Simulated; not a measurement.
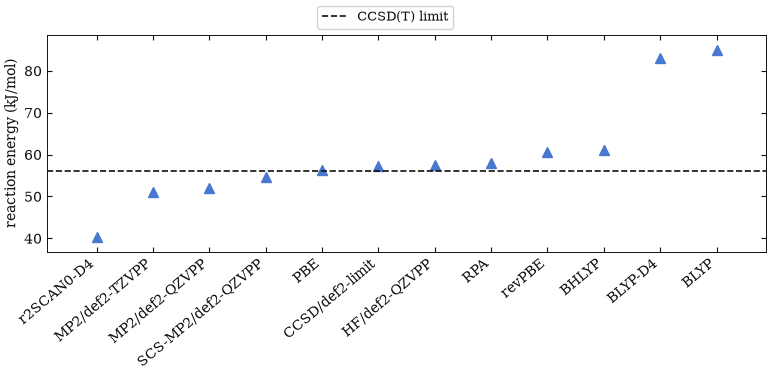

Electronic reaction energy of C₂H₆O₂Si (CO[Si]OC) [singlet] → C₂H₆O₂Si (C1OC[SiH2]O1) (SMILES in brackets) at several levels (functionals in def2-TZVPP unless a basis is named), isolated molecules at PBE0-D4 triple-zeta geometries, minima by their frequencies, no zero-point or thermal terms. The line is frozen-core CCSD(T) at the basis limit (MP2 extrapolated from triple and quadruple zeta, plus CCSD(T) less MP2 in a smaller set). RPA holds a correlation term that converges slowly with the basis, so part of the distance to the limit is basis error. No dispersion term is added to PBE, revPBE, BHLYP and BLYP. The distance of MP2/def2-TZVPP, MP2/def2-QZVPP and SCS-MP2/def2-QZVPP to the limit includes basis error.

Q: Which level comes closest to the line (CCSD(T) limit), and which misses most?

A: Closest PBE (56.4 kJ/mol), against 56.0 kJ/mol; farthest BLYP (85.0 kJ/mol).

Q: Give the values.

A:
| level | kJ/mol | less CCSD(T) limit |
| --- | --- | --- |
| r2SCAN0-D4 | 40.3 | −15.7 |
| MP2/def2-TZVPP | 51.1 | −4.9 |
| MP2/def2-QZVPP | 52.0 | −4.0 |
| SCS-MP2/def2-QZVPP | 54.7 | −1.3 |
| PBE | 56.4 | 0.3 |
| CCSD/def2-limit | 57.2 | 1.2 |
| HF/def2-QZVPP | 57.4 | 1.4 |
| RPA | 58.0 | 2.0 |
| revPBE | 60.7 | 4.6 |
| BHLYP | 61.2 | 5.2 |
| BLYP-D4 | 83.1 | 27.1 |
| BLYP | 85.0 | 29.0 |
| CCSD(T) limit | 56.0 | 0.0 |

Caveats: one conformer of each flexible molecule.
